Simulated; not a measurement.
# Electron bands of SnSe₂

A single layer of SnSe₂ with a hexagonal cell, 3.2 Å from its lowest to its highest nuclei; a = 3.829 Å in the plane. The plot shows bands calculated with the PBE functional (a plane-wave cutoff of 420 eV and 6 × 6 × 1 k-points). Dots are the computed points. Zero is the top of the valence band.

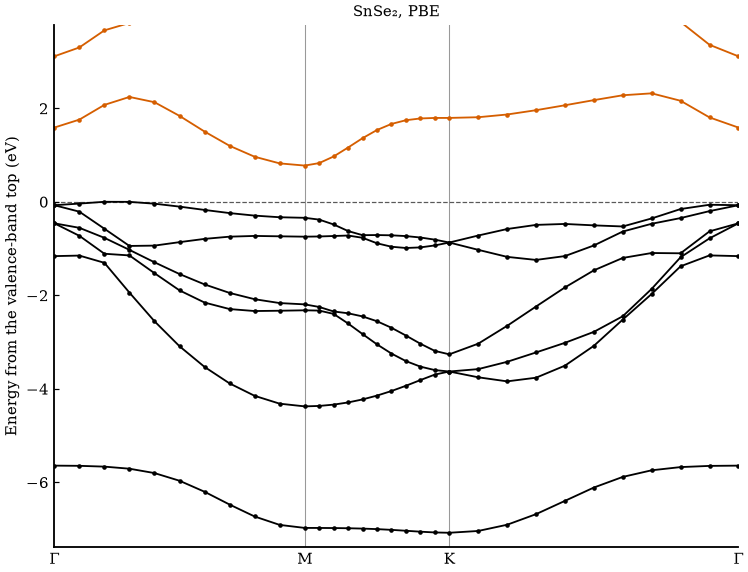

**Where on the path is the highest filled state?** Between Γ and M (about 20 % of the way from Γ).

**Where does the lowest empty state lie?** At M.

**Is the gap on this path direct, and how large is it?** Indirect, 0.77 eV; the smallest vertical gap is 1.12 eV.

Spin–orbit coupling is left out.

The run (SCF and bands, PBE, SnSe2, 3 atoms, k-mesh 6×6×1, cutoff 420 eV) took 2 s on 8 threads of Arm Neoverse V1, shared host.
